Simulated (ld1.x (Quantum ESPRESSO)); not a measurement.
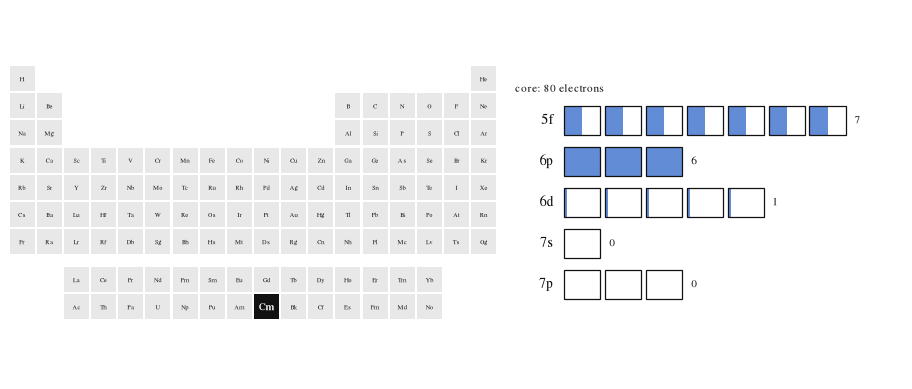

Left, the place of curium in the periodic table; right, the valence shells of the reference configuration: a box for each of the 2l + 1 orbitals, shaded by the share of the shell that is filled, with the electron count at the right.

# Run report: Cm, pseudopotential generation

Curium (Cm, Z = 96), core [Xe] 4f14 5d10 6s2, reference valence 5f7 6p6 6d1 7s0 7p0 (an ion of charge +2), valence charge 16. Level asked for: ultrasoft potential, PBE, fully relativistic, made with ld1.x (Quantum ESPRESSO) 7.5.

### Outcome

```
quantity                      value
 outcome        ended with an error
hardware  1 CPU thread, shared host
```

### Diagnosis

The generator stopped with the message “chargeps: negative rho”. In words: the spherical valence density built from the smooth waves and the augmentation charge turned negative at some radius.

### The input
```
 &input
   title='Cm', zed=96., rel=2, dft='PBE', iswitch=3,
   config='[Rn] 5f7 6d1 7s0 7p0', rel_dist='average',
   nld=7, rlderiv=3.60, eminld=-5.0, emaxld=5.0, deld=0.02
 /
 &inputp
   pseudotype=3, tm=.true., lloc=-1, rcloc=3.00,
   nlcc=.false.,
   which_augfun='PSQ', rmatch_augfun_nc=.true.,
   file_pseudopw='Cm.UPF', file_wfcaegen='ae.wfc', file_wfcncgen='nc.wfc', file_beta='beta', file_chi='chi', file_wfcusgen='us.wfc'
 /
8
7S  1  0   0.00   0.00  2.40  3.30  0.0
7S  1  0   0.00  -0.75  2.40  3.30  0.0
6P  2  1   6.00   0.00  2.10  2.30  0.0
7P  3  1   0.00   0.00  2.10  2.30  0.0
6D  3  2   1.00   0.00  2.90  3.20  0.0
6D  3  2   0.00  -0.50  2.90  3.20  0.0
5F  4  3   7.00   0.00  1.45  1.65  0.0
5F  4  3   0.00  -1.05  1.45  1.65  0.0
 &test
   configts(1)='5f7 6p6 6d1 7s0 7p0'
 /
```

Launched with:
```bash
ld1.x < Cm.in > Cm.out
```

### Output
```
     Program LD1 v.7.5
     --------------------------- All-electron run ----------------------------

     Cm
     dirac relativistic calculation

     atomic number is 96.00
     dft =PBE   lsd =0 sic =0 latt =0  beta=0.20 tr2=1.0E-14
     Exchange-correlation= PBE
                           (   1   4   3   4   0   0   0)
     mesh =1295 r(mesh) = 100.54967 a.u. xmin = -7.00 dx = 0.01250
     1 Ry =  13.60569312 eV, c = 137.03599908

     n l j   nl                  e(Ry)          e(Ha)          e(eV)
     Spin orbit split results
     1 0 0.5 1S 1( 2.00)     -9456.0987     -4728.0493   -128656.7765
     2 0 0.5 2S 1( 2.00)     -1796.0136      -898.0068    -24436.0093
     2 1 0.5 2P 1( 2.00)     -1733.4425      -866.7212    -23584.6866
     2 1 1.5 2P 1( 4.00)     -1384.7187      -692.3594    -18840.0582
     3 0 0.5 3S 1( 2.00)      -460.4550      -230.2275     -6264.8099
     3 1 0.5 3P 1( 2.00)      -432.1581      -216.0790     -5879.8104
     3 1 1.5 3P 1( 4.00)      -350.8954      -175.4477     -4774.1758
     4 0 0.5 4S 1( 2.00)      -121.1716       -60.5858     -1648.6233
     4 1 0.5 4P 1( 2.00)      -108.2902       -54.1451     -1473.3627
     4 1 1.5 4P 1( 4.00)       -86.6488       -43.3244     -1178.9176
     3 2 1.5 3D 1( 4.00)      -307.1509      -153.5755     -4179.0011
     3 2 2.5 3D 1( 6.00)      -291.0955      -145.5477     -3960.5557
     5 0 0.5 5S 1( 2.00)       -28.3860       -14.1930      -386.2111
     5 1 0.5 5P 1( 2.00)       -23.2326       -11.6163      -316.0954
     5 1 1.5 5P 1( 4.00)       -17.8450        -8.9225      -242.7933
     4 2 1.5 4D 1( 4.00)       -66.4732       -33.2366      -904.4145
     4 2 2.5 4D 1( 6.00)       -62.5576       -31.2788      -851.1399
     6 0 0.5 6S 1( 2.00)        -5.1152        -2.5576       -69.5963
     5 2 1.5 5D 1( 4.00)       -10.3482        -5.1741      -140.7944
     5 2 2.5 5D 1( 6.00)        -9.5442        -4.7721      -129.8554
     4 3 2.5 4F 1( 6.00)       -35.9948       -17.9974      -489.7340
     4 3 3.5 4F 1( 8.00)       -34.9376       -17.4688      -475.3502
     6 1 0.5 6P 1( 2.00)        -3.5925        -1.7962       -48.8781
     6 1 1.5 6P 1( 4.00)        -2.7142        -1.3571       -36.9281
     5 3 2.5 5F 1( 3.00)        -1.5609        -0.7805       -21.2374
     5 3 3.5 5F 1( 4.00)        -1.4576        -0.7288       -19.8322
     6 2 1.5 6D 1( 0.40)        -1.1029        -0.5515       -15.0059
     6 2 2.5 6D 1( 0.60)        -1.0429        -0.5214       -14.1892
     7 0 0.5 7S 1( 0.00)        -1.1672        -0.5836       -15.8799
     7 1 0.5 7P 1( 0.00)        -0.8598        -0.4299       -11.6986
     7 1 1.5 7P 1( 0.00)        -0.7466        -0.3733       -10.1587
     Averaged results
     1 0     1S 1( 2.00)     -9456.0987     -4728.0493   -128656.7765
     2 0     2S 1( 2.00)     -1796.0136      -898.0068    -24436.0093
     2 1     2P 1( 6.00)     -1500.9600      -750.4800    -20421.6010
     3 0     3S 1( 2.00)      -460.4550      -230.2275     -6264.8099
     3 1     3P 1( 6.00)      -377.9830      -188.9915     -5142.7207
     4 0     4S 1( 2.00)      -121.1716       -60.5858     -1648.6233
     4 1     4P 1( 6.00)       -93.8626       -46.9313     -1277.0659
     3 2     3D 1(10.00)      -297.5177      -148.7588     -4047.9339
     5 0     5S 1( 2.00)       -28.3860       -14.1930      -386.2111
     5 1     5P 1( 6.00)       -19.6408        -9.8204      -267.2273
     4 2     4D 1(10.00)       -64.1239       -32.0619      -872.4497
     6 0     6S 1( 2.00)        -5.1152        -2.5576       -69.5963
     5 2     5D 1(10.00)        -9.8658        -4.9329      -134.2310
     4 3     4F 1(14.00)       -35.3907       -17.6953      -481.5147
     6 1     6P 1( 6.00)        -3.0069        -1.5035       -40.9114
     5 3     5F 1( 7.00)        -1.5019        -0.7510       -20.4344
     6 2     6D 1( 1.00)        -1.0669        -0.5334       -14.5158
     7 0     7S 1( 0.00)        -1.1672        -0.5836       -15.8799
     7 1     7P 1( 0.00)        -0.7844        -0.3922       -10.6720

     final scf error:  8.8E-15 reached in  32 iterations

     Etot =  -62731.311972 Ry,  -31365.655986 Ha, -853502.979891 eV

     Ekin =   79006.882777 Ry,   39503.441389 Ha, 1074943.401673 eV
     Encl = -163824.017182 Ry,  -81912.008591 Ha,-2228939.303957 eV
     Eh   =   23122.266613 Ry,   11561.133306 Ha,  314594.463842 eV
     Exc  =   -1036.444180 Ry,    -518.222090 Ha,  -14101.541448 eV

     normalization and overlap integrals

     s(1S/1S) =  1.000000  <r> =   0.0128  <r2> =    0.0002  r(max) =   0.0075
     s(2S/2S) =  1.000000  <r> =   0.0528  <r2> =    0.0034  r(max) =   0.0450
     s(2P/2P) =  1.000000  <r> =   0.0425  <r2> =    0.0023  r(max) =   0.0325
     s(2P/2P) =  1.000000  <r> =   0.0533  <r2> =    0.0035  r(max) =   0.0417
     s(3S/3S) =  1.000000  <r> =   0.1378  <r2> =    0.0219  r(max) =   0.1285
     s(3P/3P) =  1.000000  <r> =   0.1292  <r2> =    0.0196  r(max) =   0.1192
     s(3P/3P) =  1.000000  <r> =   0.1486  <r2> =    0.0257  r(max) =   0.1368
     s(4S/4S) =  1.000000  <r> =   0.2984  <r2> =    0.1007  r(max) =   0.2860
     s(4P/4P) =  1.000000  <r> =   0.2961  <r2> =    0.1000  r(max) =   0.2824
     s(4P/4P) =  1.000000  <r> =   0.3337  <r2> =    0.1265  r(max) =   0.3161
     s(3D/3D) =  1.000000  <r> =   0.1278  <r2> =    0.0192  r(max) =   0.1052
     s(3D/3D) =  1.000000  <r> =   0.1334  <r2> =    0.0208  r(max) =   0.1106
     s(5S/5S) =  1.000000  <r> =   0.6135  <r2> =    0.4210  r(max) =   0.5831
     s(5P/5P) =  1.000000  <r> =   0.6351  <r2> =    0.4531  r(max) =   0.5979
     s(5P/5P) =  1.000000  <r> =   0.7148  <r2> =    0.5735  r(max) =   0.6691
     s(4D/4D) =  1.000000  <r> =   0.3287  <r2> =    0.1245  r(max) =   0.3044
     s(4D/4D) =  1.000000  <r> =   0.3397  <r2> =    0.1327  r(max) =   0.3121
     s(6S/6S) =  1.000000  <r> =   1.3462  <r2> =    2.0246  r(max) =   1.2345
     s(5D/5D) =  1.000000  <r> =   0.7895  <r2> =    0.7078  r(max) =   0.7212
     s(5D/5D) =  1.000000  <r> =   0.8171  <r2> =    0.7582  r(max) =   0.7395
     s(4F/4F) =  1.000000  <r> =   0.3250  <r2> =    0.1232  r(max) =   0.2653
     s(4F/4F) =  1.000000  <r> =   0.3303  <r2> =    0.1271  r(max) =   0.2686
     s(6P/6P) =  1.000000  <r> =   1.4980  <r2> =    2.5217  r(max) =   1.3474
     s(6P/6P) =  1.000000  <r> =   1.7416  <r2> =    3.4108  r(max) =   1.5460
     s(5F/5F) =  1.000000  <r> =   1.2023  <r2> =    1.7646  r(max) =   0.9145
     s(5F/5F) =  1.000000  <r> =   1.2386  <r2> =    1.8805  r(max) =   0.9260
     s(6D/6D) =  1.000000  <r> =   2.5439  <r2> =    7.4536  r(max) =   2.0609
     s(6D/6D) =  1.000000  <r> =   2.6656  <r2> =    8.1771  r(max) =   2.1666
     s(7S/7S) =  1.000000  <r> =   3.3260  <r2> =   12.3209  r(max) =   2.9986
     s(7P/7P) =  1.000000  <r> =   3.9396  <r2> =   17.2980  r(max) =   3.5277
     s(7P/7P) =  1.000000  <r> =   4.4376  <r2> =   21.8981  r(max) =   4.0477

     ------------------------ End of All-electron run ------------------------

     --------------------- Generating US pseudopotential ---------------------

      Generating local potential from pseudized AE potential:
      Matching radius rcloc =   3.0000

      Local pseudo, rcloc= 3.036 Estimated cut-off energy=     2.50 Ry

     Fully relativistic calculation: |psi|^2

     Wfc 7S LC norm =  0.99994164 SC norm =  0.00005664 missing  0.00000172

     Wfc 6P LC norm =  0.99971774 SC norm =  0.00028226 missing  0.00000001

     Wfc 6P LC norm =  0.99979224 SC norm =  0.00020768 missing  0.00000008

     Wfc 7P LC norm =  0.99995843 SC norm =  0.00004128 missing  0.00000029

     Wfc 7P LC norm =  0.99996584 SC norm =  0.00003077 missing  0.00000340

     Wfc 6D LC norm =  0.99990758 SC norm =  0.00009236 missing  0.00000006

     Wfc 6D LC norm =  0.99991648 SC norm =  0.00008161 missing  0.00000191

     Wfc 5F LC norm =  0.99957708 SC norm =  0.00042292 missing  0.00000000

     Wfc 5F LC norm =  0.99959746 SC norm =  0.00040247 missing  0.00000007
      Wfc-us  7S rcutus= 3.273  Estimated cut-off energy=     4.34 Ry
      Wfc-us  7S rcutus= 3.273  Estimated cut-off energy=     5.05 Ry
      Wfc-us  6P rcutus= 2.306  Estimated cut-off energy=    16.18 Ry
      Wfc-us  6P rcutus= 2.306  Estimated cut-off energy=    15.64 Ry
      Wfc-us  7P rcutus= 2.306  Estimated cut-off energy=    29.84 Ry
      Wfc-us  7P rcutus= 2.306  Estimated cut-off energy=    26.72 Ry
      Wfc-us  6D rcutus= 3.192  Estimated cut-off energy=    11.51 Ry
      Wfc-us  6D rcutus= 3.192  Estimated cut-off energy=    11.44 Ry
      Wfc-us  6D rcutus= 3.192  Estimated cut-off energy=    16.74 Ry
      Wfc-us  6D rcutus= 3.192  Estimated cut-off energy=    15.20 Ry
      Wfc-us  5F rcutus= 1.666  Estimated cut-off energy=    57.46 Ry
      Wfc-us  5F rcutus= 1.666  Estimated cut-off energy=    57.32 Ry
      Wfc-us  5F rcutus= 1.666  Estimated cut-off energy=    62.14 Ry
      Wfc-us  5F rcutus= 1.666  Estimated cut-off energy=    60.48 Ry

     Q pseudized with Bessel functions
     Expected ecutrho=     285.9752 due to l1=  3   l2=  3

 %%%%%%%%%%%%%%%%%%%%%%%%%%%%%%%%%%%%%%%%%%%%%%%%%%%%%%%%%%%%%%%%%%%%%%%%%%%%%%
     Error in routine chargeps (1):
     negative rho
 %%%%%%%%%%%%%%%%%%%%%%%%%%%%%%%%%%%%%%%%%%%%%%%%%%%%%%%%%%%%%%%%%%%%%%%%%%%%%%

     stopping ...
```

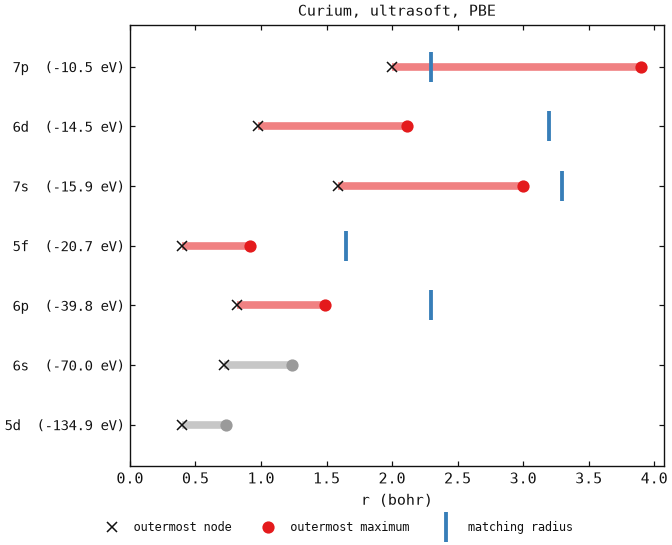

Outer shells of the all-electron reference atom: each bar runs from the outermost node (or the nucleus) to the outermost maximum of u(r); the tick is the radius chosen for the pseudo-wave. Shells without a tick have no pseudo-wave of their own. Levels, nodes and maxima are from ld1.x, scalar-relativistic.

- Radii against the shells: 6p: 2.30 bohr, outside the maximum; 5f: 1.65 bohr, outside the maximum; 7s: 3.30 bohr, outside the maximum; 6d: 3.20 bohr, outside the maximum; 7p: 2.30 bohr, between node and maximum.

Timing: the calculation behind this lasted 0.24 s of wall time on one thread (processor not recorded).
